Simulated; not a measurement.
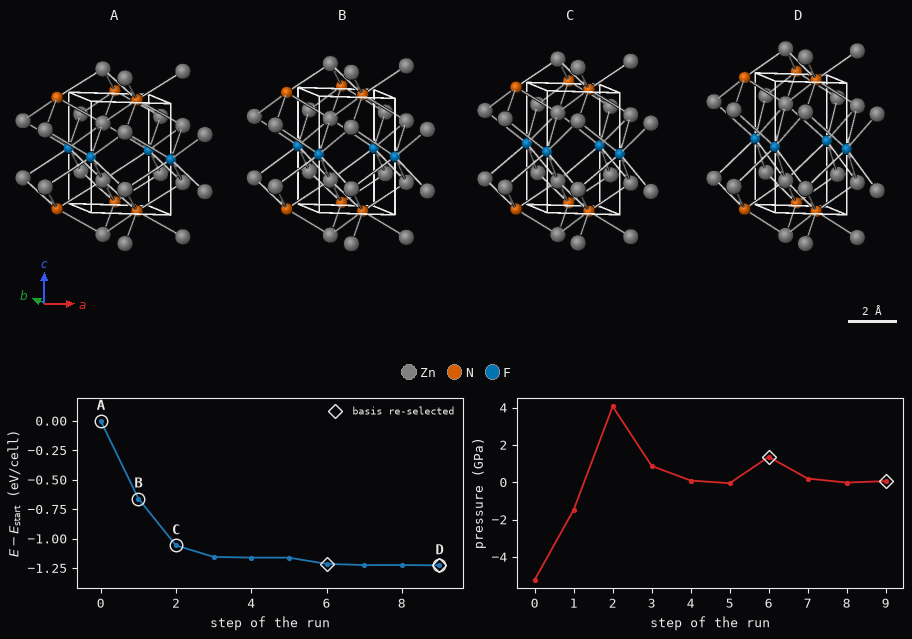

Frames of a relaxation of solid Zn₂NF (a generated structure, set up in P-6m2) (coarse preliminary run), marked on the history of the run. A ball-and-stick model of the cell of the calculation, seen slightly off an axis.

Computed with DFT PBE, scalar-relativistic, plane waves, PAW.

Input file:
```yaml
crystal:
  lattice:
    - [3.46079228, 0.0, 0.0]
    - [-1.73039614, 2.99713404, 0.0]
    - [0.0, 0.0, 4.70170958]
  atoms:
    - { symbol: Zn, position: [0.33333333, 0.66666667, 0.75651217] }
    - { symbol: Zn, position: [0.33333333, 0.66666667, 0.24348783] }
    - { symbol: "N", position: [0.66666667, 0.33333333, 0.0] }
    - { symbol: F, position: [0.0, 0.0, 0.5] }
basis:
  ecutwfc: 420
kpoints:
  mp_grid: { grid: [6, 6, 4] }
hamiltonian:
  xc: pbe
scf:
  occupations: { method: gaussian, width: 0.1 }
  lower_state_search: "off"
output:
  forces: true
  stress: true
  eigenvalues: true
relax:
  adjacent_minimum: "off"
  f_tol: 0.04
  max_steps: 70
  cell: { stress_tol: 0.4 }
```

Launched with:
```bash
dft run input.yaml --threads 1 --pin off --max-ram 2048MiB --backend cpu --events-out ev --progress --plain --runs-dir out
```

Describe the path.

The largest moves relative to the cell, 0.19 Å, are those of Zn1 and Zn2. Zn1 goes along +c. N and F stay in place. The drawn cell changes as follows: a = b 3.461 → 3.103 Å (−10.3 %), c 4.702 → 5.557 Å (+18.2 %); the volume changes by −5.0 %. Near-neighbour distances that change, for instance: Zn1–Zn2 2.412 → 3.234 Å, Zn1–N3 2.303 → 2.135 Å, Zn2–N3 2.303 → 2.135 Å, Zn1–F4 2.334 → 2.413 Å. Bond angles that change, for instance: Zn1–N3–Zn2 59.6° → 65.9°, N3–Zn1–N3 97.4° → 93.2°, Zn1–N3–Zn1 97.4° → 93.2°. The space group stays P-6m2 (No. 187). After 7 accepted moves (9 points after the start) the energy has fallen by 1.227 eV per cell of the calculation. Largest force component: 1.6 eV/Å at the start, 0.00093 eV/Å at the end. The pressure goes from −5.23 to 0.06 GPa. At 2 points the geometry stayed and the basis and grid were re-selected for the new cell (energy shift of 52.9 meV per cell of the calculation at most each time). The run took 25 s on 1 thread of Intel(R) Xeon(R) Platinum 8375C CPU @ 2.90GHz (Ice Lake) (shared host), peak memory 0.38 GiB. Energy changes below include the shifts from bases selected anew. From step 0 to 1: Zn atoms move most (0.04 Å), volume −5.3 %, energy −0.660 eV per cell of the calculation. From step 1 to 2: Zn atoms move most (0.08 Å), volume −3.9 %, energy −0.398 eV per cell of the calculation. From step 2 to 9: Zn atoms move most (0.06 Å), volume +4.4 %, energy −0.169 eV per cell of the calculation.
